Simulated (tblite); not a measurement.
# Run report: C₆H₉FSi, geometry relaxation

C₆H₉FSi, computed with GFN2-xTB geometry optimisation, gas phase (tblite 0.8.0).

It belongs to a series of runs on one base structure; here: constitutional isomer.

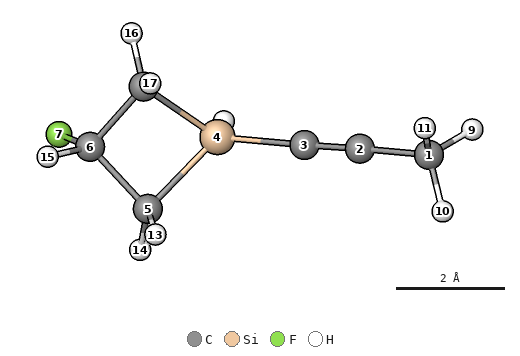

**Figure 1.** The input geometry (ball-and-stick view, seen at a tilt; atoms are numbered from 1 in the order of the input). Bond lengths as drawn: C–C 1.19 to 1.57 Å, C–F 1.35 Å, C–H 1.09 to 1.11 Å, C–Si 1.86 to 1.90 Å and H–Si 1.49 Å.

Key numbers:

```csv
quantity,value
outcome,converged
total energy,−647.8937 eV
hardware,"1 CPU thread, shared host"
wall time,3.2 s
peak memory,0.18 GiB
```

Input file:
```
{"job": {"kind": "relax", "xc": "GFN2-xTB", "basis": "xTB"}, "charge": 0, "multiplicity": 1}
C      3.871400     0.280100    -0.049800
C      2.432900    -0.006700    -0.216900
C      1.278000    -0.257700    -0.335000
Si    -0.535300    -0.617900    -0.546300
C     -1.541000    -0.734800     1.059100
C     -2.666700     0.077900     0.318900
F     -3.576300    -0.680900    -0.333600
C     -1.678400     0.869300    -0.611100
H      4.440000    -0.098600    -0.900100
H      4.253300    -0.184000     0.863500
H      4.028600     1.359900     0.020100
H     -0.857000    -1.689100    -1.524900
H     -1.089200    -0.204800     1.905500
H     -1.825700    -1.739200     1.362400
H     -3.189600     0.761100     1.014900
H     -2.090100     1.106100    -1.589500
H     -1.261800     1.771300    -0.161200
```

The first line tells a small driver script what to run in tblite; the rest is the geometry in Å.

Command:
```bash
OMP_NUM_THREADS=1 python <driver script> task.json out
```

Log:
```
step      E/eV     max force
  0    -647.51380    2.966
  1    -647.50602    5.722
  2    -647.70488    0.994
  3    -647.74218    0.673
  4    -647.77881    0.573
  5    -647.78649    0.270
  6    -647.79345    0.228
  7    -647.80185    0.404
  8    -647.80959    0.372
  9    -647.81433    0.164
 10    -647.81682    0.100
 11    -647.81853    0.171
 12    -647.82014    0.147
 13    -647.82164    0.085
 14    -647.82296    0.084
 15    -647.82422    0.146
 16    -647.82555    0.162
 17    -647.82688    0.111
 18    -647.82810    0.109
 19    -647.82927    0.102
 20    -647.83065    0.131
 21    -647.83257    0.161
 22    -647.83513    0.148
 23    -647.83790    0.141
 24    -647.84024    0.119
 25    -647.84205    0.108
 26    -647.84363    0.136
 27    -647.84521    0.138
 28    -647.84669    0.115
 29    -647.84797    0.088
 30    -647.84920    0.087
 31    -647.85065    0.087
 32    -647.85223    0.104
 33    -647.85353    0.095
 34    -647.85444    0.067
 35    -647.85521    0.067
 36    -647.85600    0.080
 37    -647.85669    0.063
 38    -647.85711    0.051
 39    -647.85734    0.041
 40    -647.85760    0.056
 41    -647.85792    0.085
 42    -647.85824    0.076
 43    -647.85856    0.045
 44    -647.85890    0.042
 45    -647.85912    0.054
 46    -647.85953    0.064
 47    -647.85978    0.038
 48    -647.85995    0.035
 49    -647.86011    0.037
 50    -647.86045    0.074
 51    -647.86111    0.110
 52    -647.86233    0.138
 53    -647.86393    0.150
 54    -647.86251    0.264
 55    -647.86580    0.111
 56    -647.86672    0.073
 57    -647.86770    0.069
 58    -647.86907    0.156
 59    -647.87052    0.107
 60    -647.87188    0.102
 61    -647.87289    0.087
 62    -647.87380    0.085
 63    -647.87472    0.081
 64    -647.87514    0.153
 65    -647.87658    0.101
 66    -647.87777    0.062
 67    -647.87911    0.075
 68    -647.88001    0.107
 69    -647.88105    0.107
 70    -647.88219    0.100
 71    -647.88335    0.111
 72    -647.88483    0.134
 73    -647.88648    0.142
 74    -647.88494    0.335
 75    -647.88838    0.056
 76    -647.88890    0.055
 77    -647.88981    0.100
 78    -647.89021    0.074
 79    -647.89069    0.048
 80    -647.89077    0.041
 81    -647.89084    0.034
 82    -647.89107    0.027
 83    -647.89122    0.030
 84    -647.89148    0.053
 85    -647.89173    0.060
 86    -647.89206    0.055
 87    -647.89244    0.043
 88    -647.89276    0.060
 89    -647.89304    0.048
 90    -647.89324    0.030
 91    -647.89338    0.027
 92    -647.89347    0.030
 93    -647.89359    0.023
 94    -647.89364    0.014
 95    -647.89366    0.006
```

Trajectory as extended XYZ (Å, eV, eV/Å), 6 of the 96 frames kept, from step=0 to step=95:
```
17
Properties=species:S:1:pos:R:3:forces:R:3 step=0 energy=-647.51380
C     3.8714    0.2801   -0.0498   -0.6840  -0.0180  -0.0170
C     2.4329   -0.0067   -0.2169    2.9030   0.5140   0.3230
C     1.2780   -0.2577   -0.3350   -2.2470  -0.4950  -0.3180
Si   -0.5353   -0.6179   -0.5463    1.3420  -0.5700  -0.2130
C    -1.5410   -0.7348    1.0591   -0.5070  -0.5280  -0.4910
C    -2.6667    0.0779    0.3189    1.7240   1.5930   1.5060
F    -3.5763   -0.6809   -0.3336    0.1340  -0.1130  -0.1370
C    -1.6784    0.8693   -0.6111   -0.8690  -0.3410  -0.6370
H     4.4400   -0.0986   -0.9001   -0.1410  -0.0200   0.0250
H     4.2533   -0.1840    0.8635   -0.1570   0.0090  -0.1160
H     4.0286    1.3599    0.0201   -0.0870  -0.1220  -0.0200
H    -0.8570   -1.6891   -1.5249    0.1710   0.3130   0.2500
H    -1.0892   -0.2048    1.9055   -0.4740  -0.0700  -0.2980
H    -1.8257   -1.7392    1.3624   -0.2300   0.1370   0.2330
H    -3.1896    0.7611    1.0149   -0.2930  -0.3220  -0.2720
H    -2.0901    1.1061   -1.5895   -0.1910   0.2360   0.1070
H    -1.2618    1.7713   -0.1612   -0.3920  -0.2030   0.0730
17
Properties=species:S:1:pos:R:3:forces:R:3 step=19 energy=-647.82927
C     3.8792    0.2823   -0.0499   -0.0410  -0.0090  -0.0020
C     2.4737   -0.0153   -0.2136    0.0510   0.0240   0.0160
C     1.2978   -0.2503   -0.3388   -0.0730  -0.0030   0.0070
Si   -0.4901   -0.6376   -0.5546    0.0400   0.0320   0.0480
C    -1.5614   -0.7661    1.0395    0.0400  -0.0330  -0.0520
C    -2.6010    0.1512    0.3856    0.0190  -0.0200  -0.0110
F    -3.5251   -0.6321   -0.2871   -0.0470   0.0190   0.0210
C    -1.7058    0.8503   -0.6433    0.0260  -0.0380  -0.0370
H     4.4439   -0.0995   -0.9012   -0.0260   0.0160   0.0250
H     4.2532   -0.1852    0.8619   -0.0090   0.0190  -0.0280
H     4.0227    1.3615    0.0183    0.0070  -0.0420  -0.0030
H    -0.7093   -1.6918   -1.5471    0.0020   0.0380   0.0350
H    -1.1053   -0.2824    1.9017   -0.0520  -0.0150  -0.0200
H    -1.9700   -1.7226    1.3588    0.0030   0.0450  -0.0310
H    -3.1976    0.7895    1.0491    0.1010   0.0120   0.0060
H    -2.2219    1.0910   -1.5699    0.0040  -0.0260   0.0310
H    -1.2901    1.7691   -0.2337   -0.0430  -0.0190  -0.0050
17
Properties=species:S:1:pos:R:3:forces:R:3 step=38 energy=-647.85711
C     3.8986    0.2997   -0.0335   -0.0190   0.0040   0.0000
C     2.4811    0.0447   -0.1525    0.0220  -0.0020  -0.0090
C     1.2988   -0.1698   -0.2564   -0.0320  -0.0140  -0.0120
Si   -0.4626   -0.6248   -0.5445    0.0020   0.0120   0.0040
C    -1.5911   -0.8322    0.9936    0.0040  -0.0030  -0.0070
C    -2.5798    0.1994    0.4305   -0.0020   0.0200   0.0200
F    -3.7022   -0.4294   -0.0761    0.0390  -0.0180  -0.0210
C    -1.7385    0.8001   -0.7055    0.0080  -0.0070  -0.0050
H     4.4140   -0.1052   -0.9050   -0.0010   0.0030   0.0190
H     4.2923   -0.1771    0.8642   -0.0170   0.0040  -0.0080
H     4.0897    1.3711    0.0220   -0.0250  -0.0010   0.0060
H    -0.5586   -1.6798   -1.5541   -0.0130  -0.0170  -0.0120
H    -1.1563   -0.4907    1.9302   -0.0100  -0.0120   0.0050
H    -2.0610   -1.7961    1.1736    0.0140   0.0080  -0.0120
H    -2.9644    0.9216    1.1580    0.0240   0.0340   0.0290
H    -2.3032    0.8950   -1.6301    0.0160  -0.0110   0.0150
H    -1.3636    1.7856   -0.4387   -0.0080   0.0010  -0.0130
17
Properties=species:S:1:pos:R:3:forces:R:3 step=57 energy=-647.86770
C     3.8666    0.3420    0.0087   -0.0250   0.0150   0.0100
C     2.4649    0.0384   -0.1702    0.0130   0.0370   0.0260
C     1.2848   -0.1843   -0.2844   -0.0170  -0.0480  -0.0360
Si   -0.4667   -0.6672   -0.5859    0.0130  -0.0050  -0.0060
C    -1.5942   -0.8939    0.9464   -0.0200   0.0050   0.0050
C    -2.4843    0.2775    0.4986   -0.0240   0.0190   0.0020
F    -3.7598   -0.1608    0.1900    0.0460   0.0420   0.0300
C    -1.7437    0.7508   -0.7643    0.0120  -0.0040  -0.0010
H     4.4463   -0.0323   -0.8357   -0.0450  -0.0230   0.0250
H     4.2294   -0.1214    0.9264    0.0110  -0.0060  -0.0240
H     4.0088    1.4200    0.0788   -0.0110   0.0130   0.0050
H    -0.5627   -1.7306   -1.5861    0.0320  -0.0310  -0.0430
H    -1.1533   -0.7403    1.9287    0.0000   0.0410  -0.0270
H    -2.1643   -1.8199    0.9886    0.0180   0.0080  -0.0190
H    -2.6162    1.0543    1.2608    0.0010  -0.0180  -0.0420
H    -2.3862    0.7084   -1.6422    0.0000  -0.0220   0.0530
H    -1.3762    1.7713   -0.6823   -0.0030  -0.0240   0.0440
17
Properties=species:S:1:pos:R:3:forces:R:3 step=76 energy=-647.88890
C     3.7403    0.4223    0.0949    0.0040  -0.0180   0.0140
C     2.3740    0.0327   -0.1600    0.0070  -0.0100  -0.0110
C     1.2350   -0.2985   -0.3780   -0.0030   0.0240   0.0180
Si   -0.5068   -0.7918   -0.7038   -0.0080  -0.0150   0.0120
C    -1.5805   -0.9655    0.8741   -0.0170   0.0040  -0.0010
C    -2.2866    0.3632    0.5648    0.0130   0.0120  -0.0170
F    -3.6623    0.2354    0.5625    0.0150   0.0080  -0.0020
C    -1.7289    0.6779   -0.8322   -0.0030   0.0020  -0.0210
H     4.3809    0.0758   -0.7159   -0.0030   0.0460  -0.0130
H     4.0865   -0.0238    1.0262   -0.0040  -0.0060   0.0350
H     3.8093    1.5070    0.1765    0.0160  -0.0180  -0.0310
H    -0.5943   -1.8489   -1.7111   -0.0050  -0.0080  -0.0110
H    -1.0908   -0.9763    1.8455   -0.0130  -0.0130  -0.0350
H    -2.2919   -1.7894    0.8523    0.0210   0.0280  -0.0090
H    -2.0623    1.1431    1.2992   -0.0080   0.0120  -0.0060
H    -2.4999    0.5642   -1.5920   -0.0090  -0.0340   0.0420
H    -1.3288    1.6847   -0.9270   -0.0030  -0.0140   0.0360
17
Properties=species:S:1:pos:R:3:forces:R:3 step=95 energy=-647.89366
C     3.7138    0.4450    0.1220   -0.0010   0.0000   0.0010
C     2.3556    0.0389   -0.1509    0.0010   0.0000   0.0040
C     1.2190   -0.2973   -0.3747   -0.0050   0.0000  -0.0010
Si   -0.5114   -0.8164   -0.7261    0.0030  -0.0030   0.0010
C    -1.5965   -0.9905    0.8431   -0.0010   0.0040  -0.0030
C    -2.2059    0.3929    0.5848   -0.0040   0.0020   0.0020
F    -3.5819    0.4033    0.7119    0.0050   0.0000   0.0040
C    -1.7424    0.6454   -0.8549   -0.0010  -0.0030   0.0040
H     4.3688    0.1136   -0.6833    0.0010   0.0030  -0.0010
H     4.0533    0.0044    1.0590   -0.0020  -0.0030   0.0010
H     3.7689    1.5305    0.2010    0.0010   0.0010  -0.0030
H    -0.5784   -1.8711   -1.7376    0.0010  -0.0010   0.0000
H    -1.1301   -1.0943    1.8189    0.0020   0.0020   0.0010
H    -2.3642   -1.7569    0.7579   -0.0010  -0.0020  -0.0030
H    -1.8369    1.1503    1.2833   -0.0010  -0.0020  -0.0020
H    -2.5626    0.4615   -1.5458    0.0000   0.0020  -0.0060
H    -1.3760    1.6527   -1.0330    0.0000   0.0010   0.0010
```

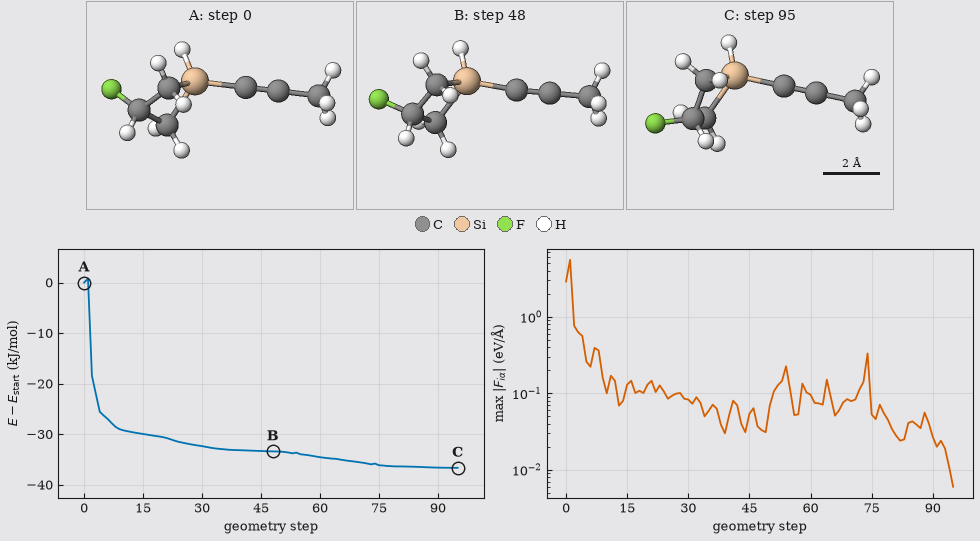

**Figure 2.** Frames of the relaxation (ball-and-stick view, seen at a tilt) above the curves, on which the letters mark them (steps are counted from 0).

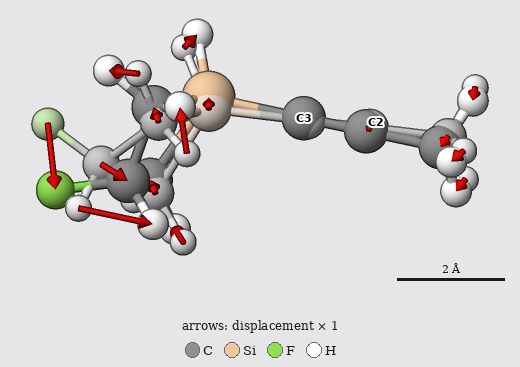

**Figure 3.** Start (faint) and end (solid) with the displacements as red arrows, at true length (ball-and-stick view, seen at a tilt). The two geometries are laid on each other by the best rigid fit. The atom that moves furthest after the best rigid fit is F7 (1.52 Å). By element the largest moves are F 1.52 Å, H 1.44 Å, C 0.62 Å, Si 0.27 Å. Distances before and after: C5–C6 1.573 → 1.534 Å, Si4–C8 1.877 → 1.915 Å, C1–C2 1.476 → 1.444 Å, C6–F7 1.352 → 1.382 Å. Among the angles that change: Si4–C5–H13 113.9° → 120.1°, C5–C6–C8 95.1° → 100.8°, C6–C5–H14 114.9° → 110.0°. Over 95 geometry steps the energy falls by 36.7 kJ/mol. The largest force component goes from 2.9 to 0.006 eV/Å. (Atoms are counted from 1 in the order of the input.)

Hardware: one thread of Intel Xeon at 2.5 GHz. The machine was shared with other jobs.
